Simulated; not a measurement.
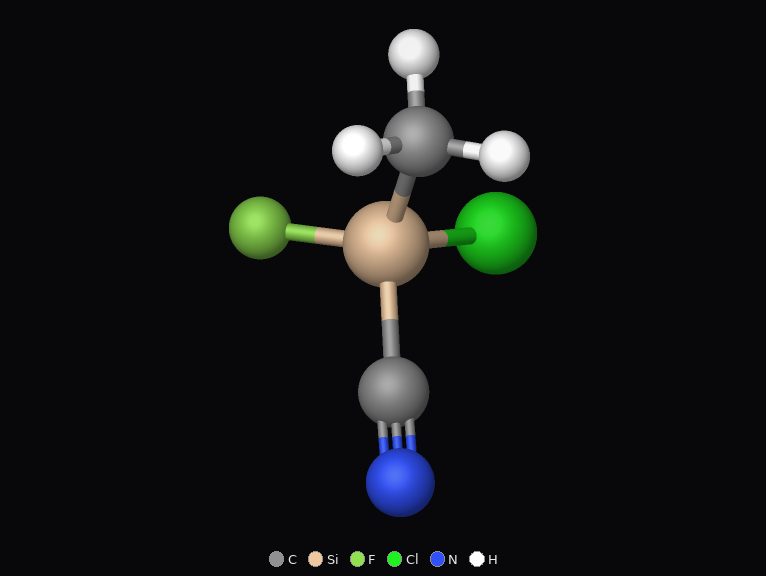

The geometry was computed by an optimisation with PBE0-D4/def2-TZVP. Program: an electronic-structure code.

Compare dipole (D) at these levels: B3LYP-D4/def2-TZVPP; PBE-D4/def2-TZVPP; PBE0-D4/def2-TZVP; r2SCAN-D4/def2-TZVPP; ωB97M-V/def2-TZVPP.

```json
{"level": "B3LYP-D4/def2-TZVPP", "dipole (D)": "3.59"}
{"level": "PBE-D4/def2-TZVPP", "dipole (D)": "3.54"}
{"level": "PBE0-D4/def2-TZVP", "dipole (D)": "3.60"}
{"level": "r2SCAN-D4/def2-TZVPP", "dipole (D)": "3.59"}
{"level": "ωB97M-V/def2-TZVPP", "dipole (D)": "3.58"}
```

Timing: 5 timed runs behind this took 3.5 to 25 s of wall time each (median 8.5 s), on 2 threads of AMD EPYC 7R13, plus one NVIDIA H100 GPU for one of the runs. Shared hosts and GPUs; development build.
